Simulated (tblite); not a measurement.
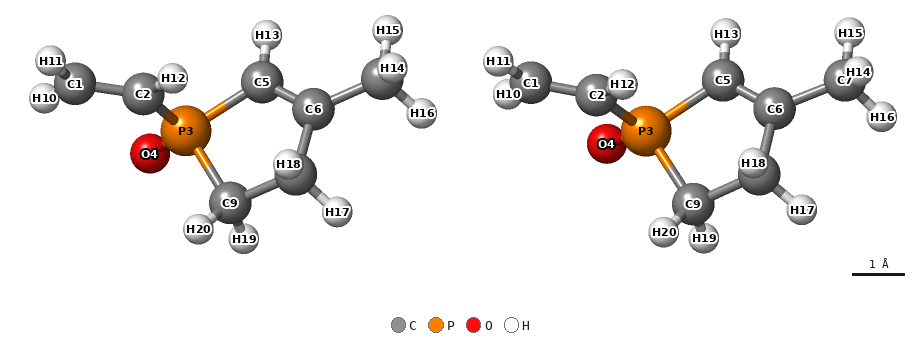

Two geometries of C$_{7}$H$_{11}$OP, drawn at one scale. One is the start of a relaxation, the other its converged end. Style: ball-and-stick. Shown face on.

Level of theory: GFN2-xTB geometry optimisation, gas phase (tblite 0.8.0). 

Which one is relaxed?

The right one is the relaxed one. After 76 geometry steps the energy has fallen by 25.6 kJ/mol. The largest move after the best rigid fit is that of an H atom, 0.30 Å. Largest moves by element: H 0.30 Å, O 0.24 Å, C 0.17 Å, P 0.12 Å. Some distances before and after: C–P 1.764 → 1.816 Å, C–C 1.353 → 1.321 Å, O–P 1.487 → 1.467 Å, C–H 1.102 → 1.087 Å. Among the angles between lasting bonds that change: C–P–O 123.0° → 114.2°, O–P–C 110.1° → 117.1°, C–P–C 101.4° → 106.1°.

Timing: the GFN2-xTB geometry optimisation behind this (20 atoms in its input) took 0.96 s of wall time on one thread of Arm Neoverse N1, with a peak memory of 0.18 GiB. The host was shared with other jobs, which can slow a run.
